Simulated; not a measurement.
**Molecular dynamics, with input and output: BH3F (part 1 of 5)**

The run: molecular dynamics of BH3F, multiplicity 2. Method and program: UKS r2SCANh/6-31G*.

It belongs to a series of runs on one base structure; here: dynamics from the highest image of the converged band. Figures and captions count atoms from 1; the log counts them from 0 in places.

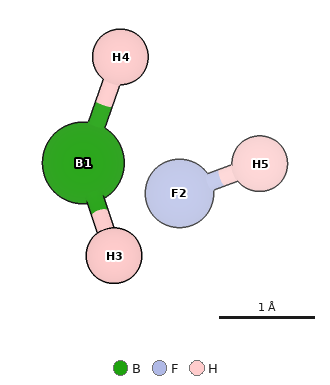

Figure 1. The starting structure (ball-and-stick view, seen at an oblique angle; atoms are numbered from 1 in the order of the input).

**The input**
```yaml
crystal:
  periodic: [false, false, false]
  atoms:
    - { symbol: B, position_ang: [0.01819, 0.340898, -0.124511] }
    - { symbol: F, position_ang: [0.162529, 0.438593, 1.773711] }
    - { symbol: H, position_ang: [1.041648, -0.234483, -0.34468] }
    - { symbol: H, position_ang: [-1.082035, -0.130708, -0.154674] }
    - { symbol: H, position_ang: [-0.140332, -0.414299, 2.020155] }
magnetization:
  spin_polarized: true
  initial_magnetization: 1
basis:
  gaussian: { orbitals: "6-31G*" }
hamiltonian:
  xc: r2scanh
md:
  timestep: 0.5
  n_steps: 200
  ensemble: nve
  temperature: 100.0
  initial_velocities: maxwell_boltzmann
  seed: 11068
```

Run as:
```bash
dft run input.yaml --threads 1 --pin off --max-ram 2048MiB --backend cpu --events-out ev --progress --plain --runs-dir out
```

**What the program printed**
```
Engine: dft, x86_64-unknown-linux-gnu
Functional definition: r2SCANh
  parameter a = 0.1
  parameter k0 = 0.174
  parameter k1 = 0.065
  parameter a1 = 4.9479
  exchange = (1 - a)*r2scan_x(k0 = k0, k1 = k1, a1 = a1) + a*exact_x
  correlation = r2scan_c
402 factors; integrals over basis functions are off by at most 4.4e-4 eV
mean field evaluation 1: about -3435.7287 eV, gradient 1.5e1 eV
mean field evaluation 2: about -3435.9372 eV, gradient 1.5e1 eV
mean field evaluation 4: about -3436.6450 eV, gradient 4.6e-1 eV
mean field evaluation 8: about -3436.6519 eV, gradient 7.5e-3 eV
mean field evaluation 16: about -3436.6519 eV, gradient 2.8e-5 eV
mean field -3436.65186477 eV, -126.2946265841 hartree, gradient 2.8e-5 eV, S^2 0.752975; 0 other end points of the search recorded, 0 dependent functions left out
the calculation of the forces begins
reference -3436.65187005 eV, -126.2946267780 hartree; 9, 8 occupied and 27, 28 virtual orbitals, 402 factors
md step     0: t =     0.00 fs  T =   100.0 K  F+E_penalty+E_count = -3436.65186477 eV  E_kin = 0.038778 eV  conserved = -3436.61308677 eV  (25 SCF iters)
these checks for a lower state are left out or cut short: starts, cluster_reference, orbital_swaps, neighbouring_geometries, increment
402 factors; integrals over basis functions are off by at most 4.4e-4 eV
mean field -3436.64779515 eV, -126.2944770282 hartree, gradient 2.4e-5 eV, S^2 0.752972; 0 other end points of the search recorded, 0 dependent functions left out
the calculation of the forces begins
reference -3436.64780044 eV, -126.2944772225 hartree; 9, 8 occupied and 27, 28 virtual orbitals, 402 factors
md step     1: t =     0.50 fs  T =    89.9 K  F+E_penalty+E_count = -3436.64779515 eV  E_kin = 0.034876 eV  conserved = -3436.61291958 eV  (28 SCF iters)
[... from here on the SCF iterations and repeated set-up lines of each step are left out, up to the last step ...]
md step     2: t =     1.00 fs  T =    64.8 K  F+E_penalty+E_count = -3436.63775104 eV  E_kin = 0.025142 eV  conserved = -3436.61260928 eV  (28 SCF iters)
md step     3: t =     1.50 fs  T =    36.5 K  F+E_penalty+E_count = -3436.62644459 eV  E_kin = 0.014142 eV  conserved = -3436.61230244 eV  (24 SCF iters)
md step     4: t =     2.00 fs  T =    16.8 K  F+E_penalty+E_count = -3436.61864152 eV  E_kin = 0.006530 eV  conserved = -3436.61211131 eV  (24 SCF iters)
md step     5: t =     2.50 fs  T =    13.5 K  F+E_penalty+E_count = -3436.61734073 eV  E_kin = 0.005245 eV  conserved = -3436.61209570 eV  (23 SCF iters)
md step     6: t =     3.00 fs  T =    27.1 K  F+E_penalty+E_count = -3436.62278627 eV  E_kin = 0.010526 eV  conserved = -3436.61226050 eV  (22 SCF iters)
md step     7: t =     3.50 fs  T =    51.2 K  F+E_penalty+E_count = -3436.63239703 eV  E_kin = 0.019845 eV  conserved = -3436.61255225 eV  (25 SCF iters)
md step     8: t =     4.00 fs  T =    74.3 K  F+E_penalty+E_count = -3436.64166280 eV  E_kin = 0.028805 eV  conserved = -3436.61285759 eV  (29 SCF iters)
md step     9: t =     4.50 fs  T =    85.0 K  F+E_penalty+E_count = -3436.64597485 eV  E_kin = 0.032950 eV  conserved = -3436.61302494 eV  (29 SCF iters)
md step    10: t =     5.00 fs  T =    77.5 K  F+E_penalty+E_count = -3436.64297230 eV  E_kin = 0.030038 eV  conserved = -3436.61293418 eV  (29 SCF iters)
md step    11: t =     5.50 fs  T =    55.9 K  F+E_penalty+E_count = -3436.63428280 eV  E_kin = 0.021681 eV  conserved = -3436.61260189 eV  (29 SCF iters)
md step    12: t =     6.00 fs  T =    33.2 K  F+E_penalty+E_count = -3436.62511863 eV  E_kin = 0.012889 eV  conserved = -3436.61223008 eV  (25 SCF iters)
md step    13: t =     6.50 fs  T =    23.4 K  F+E_penalty+E_count = -3436.62115605 eV  E_kin = 0.009068 eV  conserved = -3436.61208758 eV  (24 SCF iters)
md step    14: t =     7.00 fs  T =    31.6 K  F+E_penalty+E_count = -3436.62455043 eV  E_kin = 0.012272 eV  conserved = -3436.61227833 eV  (22 SCF iters)
md step    15: t =     7.50 fs  T =    51.0 K  F+E_penalty+E_count = -3436.63241421 eV  E_kin = 0.019770 eV  conserved = -3436.61264389 eV  (24 SCF iters)
md step    16: t =     8.00 fs  T =    67.6 K  F+E_penalty+E_count = -3436.63913053 eV  E_kin = 0.026212 eV  conserved = -3436.61291835 eV  (26 SCF iters)
md step    17: t =     8.50 fs  T =    70.6 K  F+E_penalty+E_count = -3436.64032160 eV  E_kin = 0.027375 eV  conserved = -3436.61294702 eV  (26 SCF iters)
md step    18: t =     9.00 fs  T =    58.1 K  F+E_penalty+E_count = -3436.63529336 eV  E_kin = 0.022539 eV  conserved = -3436.61275435 eV  (27 SCF iters)
md step    19: t =     9.50 fs  T =    37.0 K  F+E_penalty+E_count = -3436.62681360 eV  E_kin = 0.014344 eV  conserved = -3436.61246921 eV  (26 SCF iters)
md step    20: t =    10.00 fs  T =    18.0 K  F+E_penalty+E_count = -3436.61920593 eV  E_kin = 0.006978 eV  conserved = -3436.61222750 eV  (24 SCF iters)
md step    21: t =    10.50 fs  T =    10.6 K  F+E_penalty+E_count = -3436.61621744 eV  E_kin = 0.004097 eV  conserved = -3436.61212062 eV  (23 SCF iters)
md step    22: t =    11.00 fs  T =    18.9 K  F+E_penalty+E_count = -3436.61952400 eV  E_kin = 0.007339 eV  conserved = -3436.61218458 eV  (23 SCF iters)
md step    23: t =    11.50 fs  T =    40.5 K  F+E_penalty+E_count = -3436.62812124 eV  E_kin = 0.015718 eV  conserved = -3436.61240280 eV  (24 SCF iters)
md step    24: t =    12.00 fs  T =    66.8 K  F+E_penalty+E_count = -3436.63859872 eV  E_kin = 0.025892 eV  conserved = -3436.61270643 eV  (24 SCF iters)
md step    25: t =    12.50 fs  T =    85.9 K  F+E_penalty+E_count = -3436.64628084 eV  E_kin = 0.033305 eV  conserved = -3436.61297609 eV  (26 SCF iters)
md step    26: t =    13.00 fs  T =    87.9 K  F+E_penalty+E_count = -3436.64714667 eV  E_kin = 0.034079 eV  conserved = -3436.61306737 eV  (28 SCF iters)
md step    27: t =    13.50 fs  T =    70.1 K  F+E_penalty+E_count = -3436.64005031 eV  E_kin = 0.027167 eV  conserved = -3436.61288374 eV  (28 SCF iters)
md step    28: t =    14.00 fs  T =    40.2 K  F+E_penalty+E_count = -3436.62807967 eV  E_kin = 0.015601 eV  conserved = -3436.61247837 eV  (29 SCF iters)
md step    29: t =    14.50 fs  T =    14.2 K  F+E_penalty+E_count = -3436.61758729 eV  E_kin = 0.005502 eV  conserved = -3436.61208505 eV  (24 SCF iters)
md step    30: t =    15.00 fs  T =     6.8 K  F+E_penalty+E_count = -3436.61459724 eV  E_kin = 0.002622 eV  conserved = -3436.61197560 eV  (24 SCF iters)
md step    31: t =    15.50 fs  T =    22.0 K  F+E_penalty+E_count = -3436.62077664 eV  E_kin = 0.008550 eV  conserved = -3436.61222640 eV  (23 SCF iters)
md step    32: t =    16.00 fs  T =    50.7 K  F+E_penalty+E_count = -3436.63231571 eV  E_kin = 0.019668 eV  conserved = -3436.61264793 eV  (29 SCF iters)
md step    33: t =    16.50 fs  T =    76.7 K  F+E_penalty+E_count = -3436.64270790 eV  E_kin = 0.029745 eV  conserved = -3436.61296276 eV  (28 SCF iters)
md step    34: t =    17.00 fs  T =    87.4 K  F+E_penalty+E_count = -3436.64691624 eV  E_kin = 0.033897 eV  conserved = -3436.61301943 eV  (28 SCF iters)
md step    35: t =    17.50 fs  T =    79.8 K  F+E_penalty+E_count = -3436.64379192 eV  E_kin = 0.030947 eV  conserved = -3436.61284498 eV  (29 SCF iters)
md step    36: t =    18.00 fs  T =    60.0 K  F+E_penalty+E_count = -3436.63581680 eV  E_kin = 0.023252 eV  conserved = -3436.61256505 eV  (29 SCF iters)
md step    37: t =    18.50 fs  T =    38.5 K  F+E_penalty+E_count = -3436.62723727 eV  E_kin = 0.014926 eV  conserved = -3436.61231148 eV  (24 SCF iters)
md step    38: t =    19.00 fs  T =    25.3 K  F+E_penalty+E_count = -3436.62198627 eV  E_kin = 0.009810 eV  conserved = -3436.61217609 eV  (24 SCF iters)
md step    39: t =    19.50 fs  T =    25.7 K  F+E_penalty+E_count = -3436.62218124 eV  E_kin = 0.009981 eV  conserved = -3436.61220062 eV  (23 SCF iters)
md step    40: t =    20.00 fs  T =    38.8 K  F+E_penalty+E_count = -3436.62743079 eV  E_kin = 0.015054 eV  conserved = -3436.61237658 eV  (26 SCF iters)
md step    41: t =    20.50 fs  T =    57.6 K  F+E_penalty+E_count = -3436.63498783 eV  E_kin = 0.022346 eV  conserved = -3436.61264188 eV  (24 SCF iters)
md step    42: t =    21.00 fs  T =    72.0 K  F+E_penalty+E_count = -3436.64078471 eV  E_kin = 0.027903 eV  conserved = -3436.61288131 eV  (28 SCF iters)
md step    43: t =    21.50 fs  T =    73.0 K  F+E_penalty+E_count = -3436.64127984 eV  E_kin = 0.028325 eV  conserved = -3436.61295489 eV  (28 SCF iters)
md step    44: t =    22.00 fs  T =    58.8 K  F+E_penalty+E_count = -3436.63559290 eV  E_kin = 0.022816 eV  conserved = -3436.61277642 eV  (28 SCF iters)
md step    45: t =    22.50 fs  T =    36.8 K  F+E_penalty+E_count = -3436.62669640 eV  E_kin = 0.014283 eV  conserved = -3436.61241372 eV  (28 SCF iters)
md step    46: t =    23.00 fs  T =    21.0 K  F+E_penalty+E_count = -3436.62023716 eV  E_kin = 0.008134 eV  conserved = -3436.61210298 eV  (24 SCF iters)
md step    47: t =    23.50 fs  T =    22.8 K  F+E_penalty+E_count = -3436.62093956 eV  E_kin = 0.008852 eV  conserved = -3436.61208740 eV  (22 SCF iters)
md step    48: t =    24.00 fs  T =    42.9 K  F+E_penalty+E_count = -3436.62902517 eV  E_kin = 0.016631 eV  conserved = -3436.61239438 eV  (24 SCF iters)
md step    49: t =    24.50 fs  T =    69.7 K  F+E_penalty+E_count = -3436.63982153 eV  E_kin = 0.027018 eV  conserved = -3436.61280376 eV  (30 SCF iters)
md step    50: t =    25.00 fs  T =    87.6 K  F+E_penalty+E_count = -3436.64700173 eV  E_kin = 0.033953 eV  conserved = -3436.61304832 eV  (29 SCF iters)
md step    51: t =    25.50 fs  T =    86.7 K  F+E_penalty+E_count = -3436.64661564 eV  E_kin = 0.033604 eV  conserved = -3436.61301196 eV  (29 SCF iters)
md step    52: t =    26.00 fs  T =    67.6 K  F+E_penalty+E_count = -3436.63898033 eV  E_kin = 0.026224 eV  conserved = -3436.61275603 eV  (29 SCF iters)
md step    53: t =    26.50 fs  T =    39.9 K  F+E_penalty+E_count = -3436.62788293 eV  E_kin = 0.015456 eV  conserved = -3436.61242731 eV  (29 SCF iters)
md step    54: t =    27.00 fs  T =    16.0 K  F+E_penalty+E_count = -3436.61836476 eV  E_kin = 0.006199 eV  conserved = -3436.61216625 eV  (24 SCF iters)
md step    55: t =    27.50 fs  T =     6.3 K  F+E_penalty+E_count = -3436.61449568 eV  E_kin = 0.002432 eV  conserved = -3436.61206357 eV  (22 SCF iters)
md step    56: t =    28.00 fs  T =    14.8 K  F+E_penalty+E_count = -3436.61788863 eV  E_kin = 0.005738 eV  conserved = -3436.61215110 eV  (23 SCF iters)
md step    57: t =    28.50 fs  T =    38.1 K  F+E_penalty+E_count = -3436.62716815 eV  E_kin = 0.014766 eV  conserved = -3436.61240225 eV  (24 SCF iters)
md step    58: t =    29.00 fs  T =    66.2 K  F+E_penalty+E_count = -3436.63841440 eV  E_kin = 0.025683 eV  conserved = -3436.61273145 eV  (28 SCF iters)
md step    59: t =    29.50 fs  T =    86.6 K  F+E_penalty+E_count = -3436.64656820 eV  E_kin = 0.033567 eV  conserved = -3436.61300138 eV  (29 SCF iters)
md step    60: t =    30.00 fs  T =    89.1 K  F+E_penalty+E_count = -3436.64761475 eV  E_kin = 0.034553 eV  conserved = -3436.61306216 eV  (26 SCF iters)
md step    61: t =    30.50 fs  T =    72.3 K  F+E_penalty+E_count = -3436.64085831 eV  E_kin = 0.028019 eV  conserved = -3436.61283950 eV  (29 SCF iters)
md step    62: t =    31.00 fs  T =    45.1 K  F+E_penalty+E_count = -3436.62992416 eV  E_kin = 0.017493 eV  conserved = -3436.61243114 eV  (30 SCF iters)
md step    63: t =    31.50 fs  T =    23.3 K  F+E_penalty+E_count = -3436.62113769 eV  E_kin = 0.009040 eV  conserved = -3436.61209729 eV  (24 SCF iters)
md step    64: t =    32.00 fs  T =    19.4 K  F+E_penalty+E_count = -3436.61958331 eV  E_kin = 0.007508 eV  conserved = -3436.61207544 eV  (22 SCF iters)
md step    65: t =    32.50 fs  T =    34.1 K  F+E_penalty+E_count = -3436.62560387 eV  E_kin = 0.013236 eV  conserved = -3436.61236744 eV  (23 SCF iters)
md step    66: t =    33.00 fs  T =    56.8 K  F+E_penalty+E_count = -3436.63476459 eV  E_kin = 0.022021 eV  conserved = -3436.61274320 eV  (29 SCF iters)
md step    67: t =    33.50 fs  T =    72.9 K  F+E_penalty+E_count = -3436.64123371 eV  E_kin = 0.028279 eV  conserved = -3436.61295445 eV  (28 SCF iters)
md step    68: t =    34.00 fs  T =    73.8 K  F+E_penalty+E_count = -3436.64154584 eV  E_kin = 0.028634 eV  conserved = -3436.61291166 eV  (28 SCF iters)
md step    69: t =    34.50 fs  T =    60.4 K  F+E_penalty+E_count = -3436.63610281 eV  E_kin = 0.023416 eV  conserved = -3436.61268655 eV  (29 SCF iters)
md step    70: t =    35.00 fs  T =    40.7 K  F+E_penalty+E_count = -3436.62821245 eV  E_kin = 0.015796 eV  conserved = -3436.61241604 eV  (29 SCF iters)
md step    71: t =    35.50 fs  T =    25.3 K  F+E_penalty+E_count = -3436.62201303 eV  E_kin = 0.009793 eV  conserved = -3436.61221977 eV  (22 SCF iters)
md step    72: t =    36.00 fs  T =    21.7 K  F+E_penalty+E_count = -3436.62056418 eV  E_kin = 0.008397 eV  conserved = -3436.61216736 eV  (23 SCF iters)
md step    73: t =    36.50 fs  T =    32.0 K  F+E_penalty+E_count = -3436.62469247 eV  E_kin = 0.012417 eV  conserved = -3436.61227581 eV  (22 SCF iters)
md step    74: t =    37.00 fs  T =    52.1 K  F+E_penalty+E_count = -3436.63269936 eV  E_kin = 0.020187 eV  conserved = -3436.61251218 eV  (23 SCF iters)
md step    75: t =    37.50 fs  T =    72.5 K  F+E_penalty+E_count = -3436.64091200 eV  E_kin = 0.028119 eV  conserved = -3436.61279265 eV  (28 SCF iters)
md step    76: t =    38.00 fs  T =    82.7 K  F+E_penalty+E_count = -3436.64506008 eV  E_kin = 0.032070 eV  conserved = -3436.61298964 eV  (29 SCF iters)
md step    77: t =    38.50 fs  T =    75.6 K  F+E_penalty+E_count = -3436.64229689 eV  E_kin = 0.029325 eV  conserved = -3436.61297232 eV  (28 SCF iters)
md step    78: t =    39.00 fs  T =    52.8 K  F+E_penalty+E_count = -3436.63316113 eV  E_kin = 0.020466 eV  conserved = -3436.61269469 eV  (29 SCF iters)
md step    79: t =    39.50 fs  T =    25.4 K  F+E_penalty+E_count = -3436.62213104 eV  E_kin = 0.009848 eV  conserved = -3436.61228302 eV  (28 SCF iters)
md step    80: t =    40.00 fs  T =     9.2 K  F+E_penalty+E_count = -3436.61557712 eV  E_kin = 0.003572 eV  conserved = -3436.61200495 eV  (26 SCF iters)
md step    81: t =    40.50 fs  T =    14.6 K  F+E_penalty+E_count = -3436.61772577 eV  E_kin = 0.005655 eV  conserved = -3436.61207078 eV  (22 SCF iters)
md step    82: t =    41.00 fs  T =    39.0 K  F+E_penalty+E_count = -3436.62757147 eV  E_kin = 0.015134 eV  conserved = -3436.61243796 eV  (24 SCF iters)
md step    83: t =    41.50 fs  T =    68.7 K  F+E_penalty+E_count = -3436.63950264 eV  E_kin = 0.026654 eV  conserved = -3436.61284901 eV  (29 SCF iters)
md step    84: t =    42.00 fs  T =    87.8 K  F+E_penalty+E_count = -3436.64710862 eV  E_kin = 0.034052 eV  conserved = -3436.61305701 eV  (29 SCF iters)
md step    85: t =    42.50 fs  T =    87.6 K  F+E_penalty+E_count = -3436.64694870 eV  E_kin = 0.033961 eV  conserved = -3436.61298764 eV  (28 SCF iters)
md step    86: t =    43.00 fs  T =    69.9 K  F+E_penalty+E_count = -3436.63983404 eV  E_kin = 0.027108 eV  conserved = -3436.61272585 eV  (29 SCF iters)
md step    87: t =    43.50 fs  T =    44.5 K  F+E_penalty+E_count = -3436.62965411 eV  E_kin = 0.017237 eV  conserved = -3436.61241679 eV  (28 SCF iters)
md step    88: t =    44.00 fs  T =    23.1 K  F+E_penalty+E_count = -3436.62115953 eV  E_kin = 0.008973 eV  conserved = -3436.61218643 eV  (24 SCF iters)
md step    89: t =    44.50 fs  T =    15.0 K  F+E_penalty+E_count = -3436.61794604 eV  E_kin = 0.005835 eV  conserved = -3436.61211057 eV  (22 SCF iters)
md step    90: t =    45.00 fs  T =    23.2 K  F+E_penalty+E_count = -3436.62120418 eV  E_kin = 0.008993 eV  conserved = -3436.61221078 eV  (23 SCF iters)
md step    91: t =    45.50 fs  T =    43.6 K  F+E_penalty+E_count = -3436.62936107 eV  E_kin = 0.016907 eV  conserved = -3436.61245440 eV  (24 SCF iters)
md step    92: t =    46.00 fs  T =    66.7 K  F+E_penalty+E_count = -3436.63863120 eV  E_kin = 0.025879 eV  conserved = -3436.61275247 eV  (28 SCF iters)
md step    93: t =    46.50 fs  T =    81.2 K  F+E_penalty+E_count = -3436.64447430 eV  E_kin = 0.031505 eV  conserved = -3436.61296899 eV  (28 SCF iters)
md step    94: t =    47.00 fs  T =    79.4 K  F+E_penalty+E_count = -3436.64373952 eV  E_kin = 0.030772 eV  conserved = -3436.61296796 eV  (28 SCF iters)
md step    95: t =    47.50 fs  T =    61.9 K  F+E_penalty+E_count = -3436.63669630 eV  E_kin = 0.023988 eV  conserved = -3436.61270782 eV  (28 SCF iters)
md step    96: t =    48.00 fs  T =    39.2 K  F+E_penalty+E_count = -3436.62752139 eV  E_kin = 0.015197 eV  conserved = -3436.61232469 eV  (22 SCF iters)
md step    97: t =    48.50 fs  T =    25.9 K  F+E_penalty+E_count = -3436.62212058 eV  E_kin = 0.010036 eV  conserved = -3436.61208464 eV  (24 SCF iters)
md step    98: t =    49.00 fs  T =    30.9 K  F+E_penalty+E_count = -3436.62413804 eV  E_kin = 0.011964 eV  conserved = -3436.61217446 eV  (22 SCF iters)
md step    99: t =    49.50 fs  T =    50.8 K  F+E_penalty+E_count = -3436.63221939 eV  E_kin = 0.019695 eV  conserved = -3436.61252465 eV  (24 SCF iters)
md step   100: t =    50.00 fs  T =    72.6 K  F+E_penalty+E_count = -3436.64102695 eV  E_kin = 0.028151 eV  conserved = -3436.61287625 eV  (29 SCF iters)
md step   101: t =    50.50 fs  T =    82.7 K  F+E_penalty+E_count = -3436.64506781 eV  E_kin = 0.032058 eV  conserved = -3436.61300953 eV  (26 SCF iters)
md step   102: t =    51.00 fs  T =    75.2 K  F+E_penalty+E_count = -3436.64206368 eV  E_kin = 0.029180 eV  conserved = -3436.61288341 eV  (29 SCF iters)
md step   103: t =    51.50 fs  T =    54.5 K  F+E_penalty+E_count = -3436.63372566 eV  E_kin = 0.021123 eV  conserved = -3436.61260280 eV  (29 SCF iters)
md step   104: t =    52.00 fs  T =    30.8 K  F+E_penalty+E_count = -3436.62426068 eV  E_kin = 0.011945 eV  conserved = -3436.61231541 eV  (25 SCF iters)
md step   105: t =    52.50 fs  T =    15.4 K  F+E_penalty+E_count = -3436.61809897 eV  E_kin = 0.005961 eV  conserved = -3436.61213750 eV  (24 SCF iters)
md step   106: t =    53.00 fs  T =    15.2 K  F+E_penalty+E_count = -3436.61802369 eV  E_kin = 0.005895 eV  conserved = -3436.61212854 eV  (24 SCF iters)
md step   107: t =    53.50 fs  T =    30.7 K  F+E_penalty+E_count = -3436.62417870 eV  E_kin = 0.011887 eV  conserved = -3436.61229125 eV  (24 SCF iters)
md step   108: t =    54.00 fs  T =    55.3 K  F+E_penalty+E_count = -3436.63401344 eV  E_kin = 0.021439 eV  conserved = -3436.61257463 eV  (24 SCF iters)
md step   109: t =    54.50 fs  T =    78.0 K  F+E_penalty+E_count = -3436.64312820 eV  E_kin = 0.030253 eV  conserved = -3436.61287514 eV  (29 SCF iters)
md step   110: t =    55.00 fs  T =    87.4 K  F+E_penalty+E_count = -3436.64695946 eV  E_kin = 0.033908 eV  conserved = -3436.61305120 eV  (28 SCF iters)
md step   111: t =    55.50 fs  T =    77.4 K  F+E_penalty+E_count = -3436.64299968 eV  E_kin = 0.030022 eV  conserved = -3436.61297736 eV  (28 SCF iters)
md step   112: t =    56.00 fs  T =    51.6 K  F+E_penalty+E_count = -3436.63264704 eV  E_kin = 0.020005 eV  conserved = -3436.61264211 eV  (28 SCF iters)
md step   113: t =    56.50 fs  T =    23.2 K  F+E_penalty+E_count = -3436.62122356 eV  E_kin = 0.009004 eV  conserved = -3436.61221910 eV  (25 SCF iters)
md step   114: t =    57.00 fs  T =     8.4 K  F+E_penalty+E_count = -3436.61523762 eV  E_kin = 0.003247 eV  conserved = -3436.61199107 eV  (22 SCF iters)
```

Cost: the r2SCANh/6-31G* dynamics run behind this (5 atoms in its input) took 2.8 min (wall time) on one thread of Intel Xeon 6975P-C (Granite Rapids), with a peak memory of 0.13 GiB. The host was shared, so the time is rough. The program was a development build.
